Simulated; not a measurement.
## From PBE to G0W0: Si2MoAs4 (MoSi2N4-type monolayer)

How far does one-shot GW move the PBE gap of Si2MoAs4 (MoSi2N4-type monolayer)?

Calculated with an electronic-structure code; PBE, then G0W0 on it, plane waves, PAW.

## (1) The structure

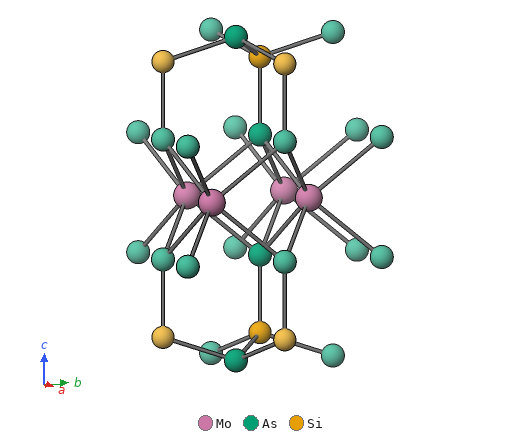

The cell as given, from the side, with the c axis up (molybdenum pink, arsenic teal, silicon orange). Some periodic images of atoms are drawn too.

The cell holds 7 atoms: 1 Mo, 4 As and 2 Si. Cell: a = 3.751 Å, b = 3.751 Å, c = 46.100 Å, α = 90.0°, β = 90.0°, γ = 120.0°. Vacuum lies along c.

The start is a generated structure, not a measured one. The Coulomb interaction is cut off across the vacuum.

## (2) Relaxation

A relaxation at this level of theory: leftover forces would pass straight into the levels.

This step: DFT, PBE, plane waves, PAW; PAW set soft_1.

input.yaml

```yaml
crystal:
  lattice:
    - [3.7514251, 0.0, 0.0]
    - [-1.87571255, 3.248829437, 0.0]
    - [0.0, 0.0, 46.1]
  atoms:
    - { symbol: Mo, position: [0.0, 0.0, 0.5] }
    - { symbol: As, position: [0.3333333333, 0.6666666667, 0.5379935878] }
    - { symbol: As, position: [0.3333333333, 0.6666666667, 0.4620064122] }
    - { symbol: Si, position: [0.3333333333, 0.6666666667, 0.5873384902] }
    - { symbol: Si, position: [0.3333333333, 0.6666666667, 0.4126615098] }
    - { symbol: As, position: [0.6666666667, 0.3333333333, 0.6024241877] }
    - { symbol: As, position: [0.6666666667, 0.3333333333, 0.3975758123] }
  periodic: [true, true, false]
kpoints:
  mp_grid: { grid: [6, 6, 1] }
hamiltonian:
  xc: pbe
  pseudopotentials: { kind: paw, paw: { folder: soft_1 } }
scf:
  occupations: { method: fermi_dirac, width: 0.02 }
relax:
  f_tol: 0.01
  max_steps: 100
  cell: {}
```

Started as:

```sh
$ dft run input.yaml --threads 4 --pin off --max-ram 17510MiB --backend cpu --events-out ev --progress --plain --runs-dir out
```

Numbers of over 12 decimals in the logs are rounded to 6 here.

What it wrote:

```text
Engine: dft, aarch64-unknown-linux-gnu
Pseudopotentials: kind: paw
Pseudopotential: Mo, paw, valence charge 14, recommended cutoff 420 eV (normal), soft_1/Mo.paw
Pseudopotential: As, paw, valence charge 15, recommended cutoff 420 eV (normal), soft_1/As.paw
Pseudopotential: Si, paw, valence charge 4, recommended cutoff 420 eV (normal), soft_1/Si.paw
Functional definition: PBE
  parameter kappa = 0.804
  parameter beta = 0.066725
  exchange = pbe_x(kappa = kappa, mu = beta*pi^2/3)
  correlation = pbe_c(beta = beta)
Crystal: 7 atoms, lattice volume = 561.855 Å³
Basis set: ecut = 420 eV, 11063 PW (Γ), exchange–correlation on 54×54×640 points (8 copies of the dense FFT grid, shifted against one another)
Bands: 50, of which v1, the nominal top of the filled ones, is band 41 counted from 1 (40 counted from 0)
Symmetry: 12 space group operations
Space group: P-6m2 (ITA 187), of the structure as read, at distance tolerance 8.3e-5 Å
k-points: 7 of 36 (time reversal used)
Non-local potential: Mo, projectors of the file, l = 0: 3, l = 1: 2, l = 2: 2, l = 3: 1
Non-local potential: As, projectors of the file, l = 0: 2, l = 1: 2, l = 2: 3, l = 3: 1
Non-local potential: Si, projectors of the file, l = 0: 2, l = 1: 2, l = 2: 1
PAW form: soft (Blöchl's): semilocal exchange-correlation on the pseudo side does not see the compensation charge
PAW one-centre angular grid: Mo, 590 points (default); XC on 64 Gauss nodes
PAW one-centre angular grid: As, 590 points (default); XC on 64 Gauss nodes
PAW one-centre angular grid: Si, 110 points (default); XC on 64 Gauss nodes
Initial density: superposition of atomic densities (neutral atoms: chi_scale 0, normalization atom)
Initial wavefunctions: pseudopotential atomic-orbital guess
Functional: x = pbe(κ = 0.804, μ = 0.219515), c = pbe(β = 0.066725)
SCF iter   1: F=—  HF=-25652.456509 eV  |F-HF|=—  |Δ(HF+E_count)|=         —  Δρ=3.31e-2  dr2=1.13e1  ethr=3.10e-3  ⟨swp⟩=12.4  Hψ=1963  notcnv=0  defer=1
preconditioner: auto → LDOS  [insulator: Δε(μ)=0.119 eV  Ē_g=8.103 eV  σ=0.020 eV  W_gap=0.66  n_scr=70 (ndim 8)  ℏωp=9.1 eV  f_vac=0.707  D(μ)=1.91/eV (n_scr^D=10)  ε∞_Penn≈2.3  β→1.0]
SCF iter   2: F=—  HF=-25661.953715 eV  |F-HF|=—  |Δ(HF+E_count)|=    9.50e0  Δρ=8.96e-2  dr2=1.26e2  ethr=3.10e-3  ⟨swp⟩=5.0  Hψ=971  notcnv=0  defer=15  recentre
SCF iter   3: F=—  HF=-25651.099261 eV  |F-HF|=—  |Δ(HF+E_count)|=    1.09e1  Δρ=1.70e-2  dr2=2.75e0  ethr=3.10e-3  ⟨swp⟩=5.3  Hψ=978  notcnv=0  defer=15
SCF iter   4: F=—  HF=-25650.697661 eV  |F-HF|=—  |Δ(HF+E_count)|=   4.02e-1  Δρ=4.55e-3  dr2=1.92e-1  ethr=3.10e-3  ⟨swp⟩=3.0  Hψ=624  notcnv=0  defer=15
SCF iter   5: F=—  HF=-25650.660089 eV  |F-HF|=—  |Δ(HF+E_count)|=   3.76e-2  Δρ=2.02e-3  dr2=8.96e-2  ethr=2.35e-4  ⟨swp⟩=3.1  Hψ=639  notcnv=0  defer=15
SCF iter   6: F=—  HF=-25650.656663 eV  |F-HF|=—  |Δ(HF+E_count)|=   3.43e-3  Δρ=6.87e-4  dr2=3.80e-3  ethr=1.09e-4  ⟨swp⟩=2.1  Hψ=420  notcnv=0  defer=15
SCF iter   7: F=—  HF=-25650.655859 eV  |F-HF|=—  |Δ(HF+E_count)|=   8.04e-4  Δρ=1.52e-4  dr2=1.71e-4  ethr=4.64e-6  ⟨swp⟩=3.1  Hψ=617  notcnv=0  defer=15
SCF iter   8: F=—  HF=-25650.655960 eV  |F-HF|=—  |Δ(HF+E_count)|=   1.01e-4  Δρ=1.03e-4  dr2=1.26e-4  ethr=2.08e-7  ⟨swp⟩=3.4  Hψ=767  notcnv=0  defer=15
SCF iter   9: F=—  HF=-25650.655962 eV  |F-HF|=—  |Δ(HF+E_count)|=   1.76e-6  Δρ=4.38e-5  dr2=2.20e-5  ethr=1.54e-7  ⟨swp⟩=2.4  Hψ=422  notcnv=0  defer=15
SCF iter  10: F=—  HF=-25650.655999 eV  |F-HF|=—  |Δ(HF+E_count)|=   3.66e-5  Δρ=1.96e-5  dr2=6.58e-6  ethr=2.68e-8  ⟨swp⟩=2.6  Hψ=514  notcnv=0  defer=15
SCF iter  11: F=—  HF=-25650.655999 eV  |F-HF|=—  |Δ(HF+E_count)|=   9.88e-8  Δρ=4.81e-6  dr2=2.98e-7  ethr=8.02e-9  ⟨swp⟩=2.9  Hψ=460  notcnv=0  defer=15
SCF iter  12: F=-25650.655999 eV  HF=-25650.655999 eV  |F-HF|=2.43e-8  |Δ(HF+E_count)|=   2.33e-7  Δρ=1.08e-6  dr2=1.05e-8  ethr=1.22e-10  ⟨swp⟩=7.0  Hψ=1511  notcnv=0
SCF 1 converged in 12 iterations: F = -25650.655999 eV  dr2 = 1.05e-8
  greatest PAW one-centre occupation: 0.999 electrons in one spin orbital (limit 2), on the As atom at site 2 (counted from 0), in its partial waves of l = 2
relax step   1: F+E_penalty+E_count = -25650.65599885 eV  Δ(F+E_penalty+E_count) = +0.000e0 eV  max|allowed force component| = 3.753e0 eV/Å  Δτ_max = 0.0000 Å  P = -3.353 N/m  Ω = 561.855 Å³  fix = [c, alpha, beta]  reactions: c -0.000 N/m  (12 SCF iters, dr2 threshold 1.00e-7 eV, accepted)
[...]
relax step   2: F+E_penalty+E_count = -25652.41917204 eV  Δ(F+E_penalty+E_count) = -1.763e0 eV  max|allowed force component| = 1.476e0 eV/Å  Δτ_max = 0.1946 Å  P = -4.479 N/m  Ω = 554.361 Å³  energy of the carried Pulay correction = +2.362e-4 eV  fix = [c, alpha, beta]  reactions: c -0.000 N/m  (9 SCF iters, dr2 threshold 7.00e-7 eV, accepted)
[...]
relax step   3: F+E_penalty+E_count = -25652.79432754 eV  Δ(F+E_penalty+E_count) = -3.752e-1 eV  max|allowed force component| = 1.149e0 eV/Å  Δτ_max = 0.1942 Å  P = -1.401 N/m  Ω = 526.709 Å³  energy of the carried Pulay correction = +1.136e-3 eV  fix = [c, alpha, beta]  reactions: c -0.000 N/m  (9 SCF iters, dr2 threshold 7.00e-7 eV, accepted)
[...]
relax step   4: F+E_penalty+E_count = -25652.93849598 eV  Δ(F+E_penalty+E_count) = -1.442e-1 eV  max|allowed force component| = 1.299e-1 eV/Å  Δτ_max = 0.0646 Å  P = -0.805 N/m  Ω = 526.341 Å³  energy of the carried Pulay correction = +1.148e-3 eV  fix = [c, alpha, beta]  reactions: c -0.000 N/m  (8 SCF iters, dr2 threshold 7.00e-7 eV, accepted)
[...]
relax step   5: F+E_penalty+E_count = -25652.94195968 eV  Δ(F+E_penalty+E_count) = -3.464e-3 eV  max|allowed force component| = 1.162e-2 eV/Å  Δτ_max = 0.0105 Å  P = -0.196 N/m  Ω = 524.233 Å³  energy of the carried Pulay correction = +1.219e-3 eV  fix = [c, alpha, beta]  reactions: c -0.000 N/m  (6 SCF iters, dr2 threshold 7.00e-7 eV, accepted)
[...]
relax step   6: F+E_penalty+E_count = -25652.94211010 eV  Δ(F+E_penalty+E_count) = -1.504e-4 eV  max|allowed force component| = 4.779e-3 eV/Å  Δτ_max = 0.0021 Å  P = +0.006 N/m  Ω = 523.281 Å³  energy of the carried Pulay correction = +1.251e-3 eV  fix = [c, alpha, beta]  reactions: c +0.000 N/m  (6 SCF iters, dr2 threshold 2.55e-8 eV, accepted)
[...]
relax step   7: F+E_penalty+E_count = -25652.94095486 eV  Δ(F+E_penalty+E_count) = +1.155e-3 eV  max|allowed force component| = 4.768e-3 eV/Å  Δτ_max = 0.0000 Å  P = +0.002 N/m  Ω = 523.281 Å³  fix = [c, alpha, beta]  reactions: c +0.000 N/m  stress off target by 1.52e-3 N/m on what of the cell is left free  SCF on the basis re-selected at this cell (its energy is not comparable with the rows above)  (8 SCF iters)
basis re-selected at this cell: Δ(F+E_penalty+E_count) = +1.155e-3 eV, ΔP = -0.005 N/m vs the last step (what re-selecting the basis moved, of the pressure what is left beyond the Pulay correction that the steps carried, after the strain that the cell walked since its last selection, with what the two solves' SCF thresholds leave and, on support functions, any second-order correction that the steps lacked; it is no measure of the basis error at this ecutwfc). The dense FFT grid was sized anew with the basis: this SCF ran on 25×25×320 points, the steps before it on 27×27×320, so part of this shift can come from that change (see relax.cell in the input reference). [rest of the remark cut]
SCF converged after 8 iterations
Free energy (F): -25652.940955 eV
Harris-Foulkes:  -25652.940955 eV  (|F-HF|=1.78e-10)
Internal energy: -25652.940955 eV  (E = F + TS)
E sigma→0 (E₀):  -25652.940955 eV
Entropy (-TS):   -0.000000 eV (-0.000 meV/atom)
Fermi energy:    -4.539839 eV
--- Per-component energies (eV) ---
  E_band       = -2313.399132
  E_kinetic    = 892.225130
  E_local      = -418954.752910  (includes V_loc(G=0)·N_el)
  E_nonlocal   = -1377.457792
  E_hartree    = 209174.579081
  E_xc         = -569.823552
  E_vxc        = -608.987019  (∫ρ·V_xc dr)
  E_paw        = -12289.678046  (= ΣΔE_a)
  E_vpaw       = -613.584426  (= ΣTr[D̂ρ^β])
  E_aug_tail   = 0.000093  (compensation charges beyond the density's cutoff)
  E_ewald      = 197471.967042
  E_smearing   = -0.000000  (= −TS)
  E_closure    = 0.000000  (closes the sum)
  Σ components = -25652.940955   (vs F -25652.940955, Δ=0.00e0)
--- Forces (eV/Å), atoms counted from 1 ---
  atom   1  Mo    -0.00000000     0.00000000     0.00000000
  atom   2  As    -0.00000000     0.00000000     0.00052375
  atom   3  As     0.00000000     0.00000000    -0.00052375
  atom   4  Si     0.00000000     0.00000000     0.00040058
  atom   5  Si     0.00000000     0.00000000    -0.00040058
  atom   6  As     0.00000000     0.00000000    -0.00476760
  atom   7  As     0.00000000    -0.00000000     0.00476760
  max |Σ_I F_I| component: 5.56e-17 eV/Å
--- 2D stress c σ (N/m, compression-positive) ---
        0.001521      -0.000000      -0.000000
       -0.000000       0.001521      -0.000000
       -0.000000      -0.000000       0.000000
  P = ½ c Tr σ = 0.0015 N/m
--- Relaxed structure (6 steps of the walk, 6 accepted, 1 SCFs on fresh bases) ---
  F+E_penalty+E_count = -25652.94095486 eV   max|allowed force component| = 4.768e-3 eV/Å   (the final SCF, on the basis selected at the relaxed cell)
  cell:  # Å, volume = 523.2809 Å³
    - [3.620359, -7.275624160717912e-18, 0]
    - [-1.810180, 3.135323, 0]
    - [0, 0, 46.1]
  atoms:
    - { symbol: Mo, position: [-4.758098676895717e-17, -5.286776307823467e-17, 0.500000] }
    - { symbol: As, position: [0.333333, 0.666667, 0.532403] }
    - { symbol: As, position: [0.333333, 0.666667, 0.467597] }
    - { symbol: Si, position: [0.333333, 0.666667, 0.583479] }
    - { symbol: Si, position: [0.333333, 0.666667, 0.416521] }
    - { symbol: As, position: [0.666667, 0.333333, 0.607584] }
    - { symbol: As, position: [0.666667, 0.333333, 0.392416] }
```

Wall time 37 s (4 threads of Arm Neoverse V1, shared host); peak memory 1 GiB; 2.3 min of CPU time.

Step by step:

```tsv
step	energy less that of the first step (eV)	largest force component (eV/Å)	volume (Å³)
1	0.0000	3.7531	561.85
2	-1.7632	1.4760	554.36
3	-2.1383	1.1486	526.71
4	-2.2825	0.1299	526.34
5	-2.2860	0.0116	524.23
6	-2.2861	0.0048	523.28
7*	-2.2850	0.0048	523.28
```

Relaxation steps marked * repeat the geometry before them on a plane-wave basis chosen anew for their cell, so energy and pressure can jump there.

The run keeps the 12 symmetry operations that it works with, so distortions that break them were not tested.

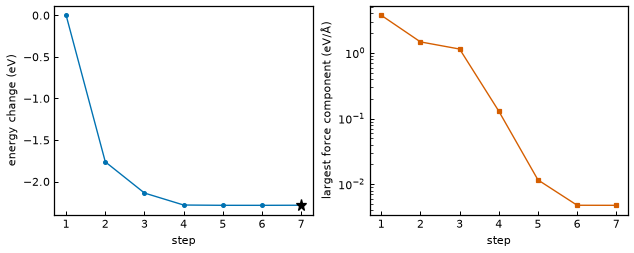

Energy and largest force along the relaxation. Stars mark steps on a basis chosen anew.

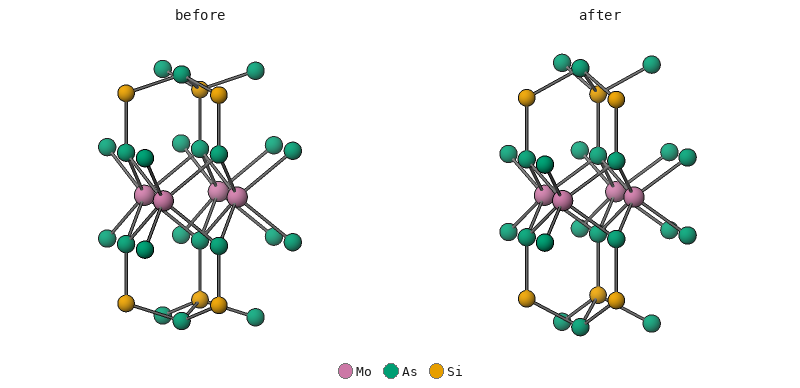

Before and after, at one scale.

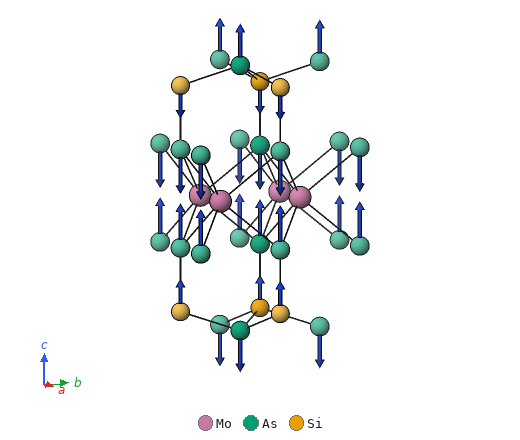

Displacements in the relaxation, exaggerated, measured against the changing cell; the longest in the cell stands for 0.26 Å. Some periodic images of atoms are drawn too.

```tsv
cell as run	before	after	change
a (Å)	3.751	3.620	-3.5 %
b (Å)	3.751	3.620	-3.5 %
```

The atoms that moved most (Å, along periodic axes as changes of fractional coordinates times the final cell, across vacuum about the mean position):

```tsv
atom	dx	dy	dz	length
As3	0.000	0.000	0.258	0.258
As2	0.000	0.000	-0.258	0.258
As6	0.000	0.000	0.238	0.238
As7	0.000	0.000	-0.238	0.238
Si5	0.000	0.000	0.178	0.178
Si4	0.000	0.000	-0.178	0.178
```

Final coordinates:

```cif
data_structure
_symmetry_space_group_name_H-M 'P 1'
_symmetry_Int_Tables_number 1
_cell_length_a 3.6204
_cell_length_b 3.6204
_cell_length_c 46.1000
_cell_angle_alpha 90.000
_cell_angle_beta 90.000
_cell_angle_gamma 120.000
_cell_volume 523.28
loop_
_atom_site_label
_atom_site_type_symbol
_atom_site_fract_x
_atom_site_fract_y
_atom_site_fract_z
_atom_site_occupancy
Mo1 Mo 0.00000 0.00000 0.50000 1
As2 As 0.33333 0.66667 0.53240 1
As3 As 0.33333 0.66667 0.46760 1
Si4 Si 0.33333 0.66667 0.58348 1
Si5 Si 0.33333 0.66667 0.41652 1
As6 As 0.66667 0.33333 0.60758 1
As7 As 0.66667 0.33333 0.39242 1
```

## (3) The PBE band structure

Levels along a band path, at the cheap level, show where the edges lie and whether the meshes to come will hold them.

The cell differs from the one that the last finished run ended in (c 46.100 → 43.000 Å).

input.yaml

```yaml
crystal:
  lattice:
    - [3.620359107, 0.0, 0.0]
    - [-1.8101795535, 3.1353229575, 0.0]
    - [0.0, 0.0, 43.0]
  atoms:
    - { symbol: Mo, position: [0.0, 0.0, 0.5] }
    - { symbol: As, position: [0.3333333333, 0.6666666667, 0.5347391276] }
    - { symbol: As, position: [0.3333333333, 0.6666666667, 0.4652608724] }
    - { symbol: Si, position: [0.3333333333, 0.6666666667, 0.5894971082] }
    - { symbol: Si, position: [0.3333333333, 0.6666666667, 0.4105028918] }
    - { symbol: As, position: [0.6666666667, 0.3333333333, 0.615340177] }
    - { symbol: As, position: [0.6666666667, 0.3333333333, 0.384659823] }
  periodic: [true, true, false]
kpoints:
  mp_grid: { grid: [6, 6, 1] }
  band_path:
    path:
      - [0, 0, 0]
      - [0.5, 0, 0]
      - [0.3333333333333, 0.3333333333333, 0]
      - [0, 0, 0]
    npoints: 10
hamiltonian:
  xc: pbe
  pseudopotentials: { kind: paw, paw: { folder: soft_1 } }
scf:
  occupations: { method: fermi_dirac, width: 0.02 }
  n_extra_bands: 6
output:
  eigenvalues: true
  forces: true
  stress: true
  write_density: true
  write_potential: true
  elf: true
  volumetric_format: npy
```

What it wrote:

```text
[...]
Crystal: 7 atoms, lattice volume = 488.093 Å³
Basis set: ecut = 420 eV, 9407 PW (Γ), exchange–correlation on 50×50×576 points (8 copies of the dense FFT grid, shifted against one another)
Bands: 47, of which v1, the nominal top of the filled ones, is band 41 counted from 1 (40 counted from 0)
Symmetry: 12 space group operations
[...]
k-points: 7 of 36 (time reversal used)
[...]
SCF iter   1: F=—  HF=-25654.129263 eV  |F-HF|=—  |Δ(HF+E_count)|=         —  Δρ=2.94e-2  dr2=5.63e0  ethr=3.10e-3  ⟨swp⟩=12.6  Hψ=1817  notcnv=0
[...]
SCF iter  10: F=-25652.940953 eV  HF=-25652.940953 eV  |F-HF|=3.17e-8  |Δ(HF+E_count)|=   4.01e-7  Δρ=1.96e-6  dr2=3.32e-8  ethr=1.22e-10  ⟨swp⟩=24.3  Hψ=3716  notcnv=0
SCF 1 converged in 10 iterations: F = -25652.940953 eV  dr2 = 3.32e-8
[...]
NSCF: frozen V_eff on 31 k-points
WARN: The output density's exchange-correlation potential varies sharply where the density is thin. Do not read a vacuum level from v_tot or v_xc, or from such a field of the output density. On a cell that repeats whose density bears no net charge and no dipole along the vacuum's axis use v_es (v_loc + v_h of the components); under efield.dipole_correction with no amplitude use v_es + v_field, which holds any externa [...]
SCF converged after 10 iterations
Free energy (F): -25652.940953 eV
[...]
Internal energy: -25652.940953 eV  (E = F + TS)
E sigma→0 (E₀):  -25652.940953 eV
Entropy (-TS):   -0.000000 eV (-0.000 meV/atom)
Fermi energy:    -4.540039 eV
[...]
--- Forces (eV/Å), atoms counted from 1 ---
  atom   1  Mo     0.00000000    -0.00000000     0.00000000
  atom   2  As     0.00000000    -0.00000000     0.00046822
  atom   3  As    -0.00000000    -0.00000000    -0.00046822
  atom   4  Si    -0.00000000    -0.00000000     0.00042928
  atom   5  Si    -0.00000000    -0.00000000    -0.00042928
  atom   6  As     0.00000000     0.00000000    -0.00477641
  atom   7  As     0.00000000     0.00000000     0.00477641
  max |Σ_I F_I| component: 9.61e-17 eV/Å
--- 2D stress c σ (N/m, compression-positive) ---
        0.001421       0.000000       0.000000
        0.000000       0.001421       0.000000
        0.000000       0.000000       0.000000
  P = ½ c Tr σ = 0.0014 N/m
--- Band table (eV; the first three rows and the last of 7) ---
  k-point 0: bands = [... 37 lower, -5.5586, -5.5174, -5.5174, -5.0331, -2.4875, -2.4836, -2.1939, -2.1939, ... 2 higher]
  k-point 1: bands = [... 37 lower, -6.1569, -6.0413, -5.7801, -5.2157, -2.9715, -2.9077, -2.1744, -2.0195, ... 2 higher]
  k-point 2: bands = [... 37 lower, -6.7220, -6.0989, -6.0356, -5.6597, -3.4615, -3.2898, -3.2276, -3.0027, ... 2 higher]
  k-point 6: bands = [... 37 lower, -6.6913, -6.6870, -6.5752, -4.8367, -4.2434, -3.8263, -2.8987, -2.4818, ... 2 higher]
```

Elapsed: 17 s, on 4 threads; peak memory 1.1 GiB; 66 s of CPU time.

The column dr2 measures how far the density is from self-consistency, as an energy; F and HF (Harris–Foulkes) agree once it is small.

Numbers from this step:

```
filled bands                    : 41
gap                             : 0.5934 eV
valence top at                  : K
conduction bottom at            : K
least direct gap                : 0.5934 eV
cell height                     : 43 Å
thickness between outer atoms   : 9.919 Å
ionisation potential (top face) : 4.837 eV
electron affinity (top face)    : 4.243 eV
```

The gap is direct, at (0.333, 0.333, 0.000).

The electronic bands at the labelled points (eV, zero at the top of the highest nominally filled band):

```tsv
point	band 38	band 39	band 40	band 41	band 42	band 43	band 44	band 45
Γ	-0.72	-0.68	-0.68	-0.20	2.35	2.35	2.64	2.64
M	-2.15	-1.25	-0.84	-0.65	1.31	1.36	1.41	1.53
K	-1.85	-1.85	-1.74	0.00	0.59	1.01	1.94	2.35
Γ	-0.72	-0.68	-0.68	-0.20	2.35	2.35	2.64	2.64
```

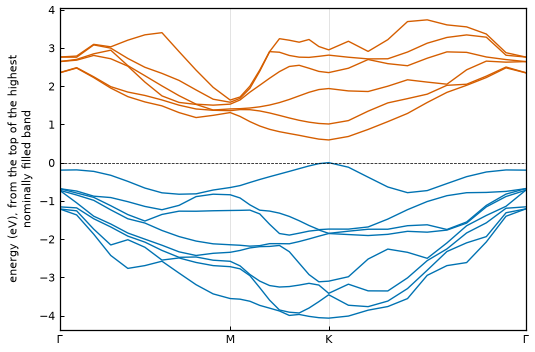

Electronic bands along the path; lines of filled and empty bands in two colours.

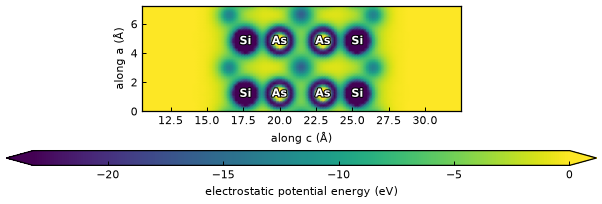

Electrostatic potential energy in the ca plane at fractional y = 0.667, with atoms of As and Si within 0.2 Å of it. With pseudopotentials it is smooth inside the atoms' cores, unlike the true potential. The far vacuum is left out of the map.

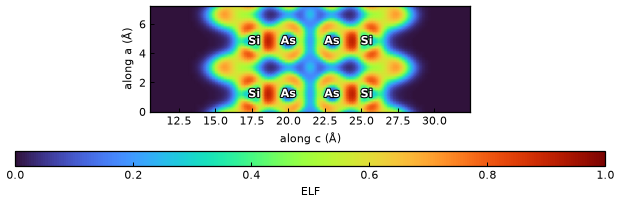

ELF in the ca plane at fractional y = 0.667, with atoms of As and Si within 0.2 Å of it. It is the smooth field of the valence electrons, not physical close to the nuclei. The far vacuum is left out of the map.

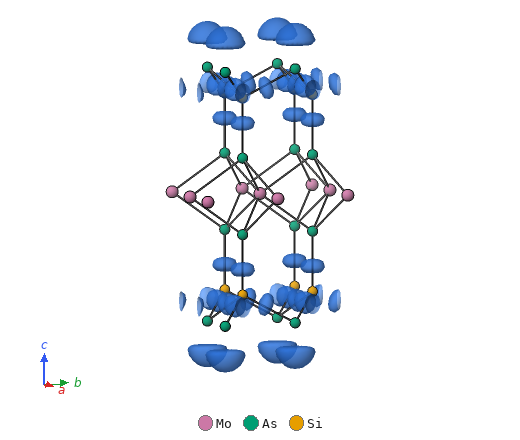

Surface of ELF = 0.83. 2×2×1 cells are drawn. Bonds to atoms that aren't drawn are left out.

[end of part 1 of 2]

[Paths, hosts, dates, memory and timing lines, banners, echoed tables and standing remarks are left out of the program output.]

[Logs are printed without paths, hosts, clocks, repeated set-up lines and the standing remarks that a program may print on its own settings, such as how far it seeks lower states.]

[Runs of the session that timed out or met a known fault of the program may be left out.]

[Cells called generated may have been cut or substituted from an entry of the Crystallography Open Database or the Materials Project.]

[Hosts, paths, dates, database ids (printed as entryN), source tags and the programs' standing remarks are cut or masked in the printed files.]
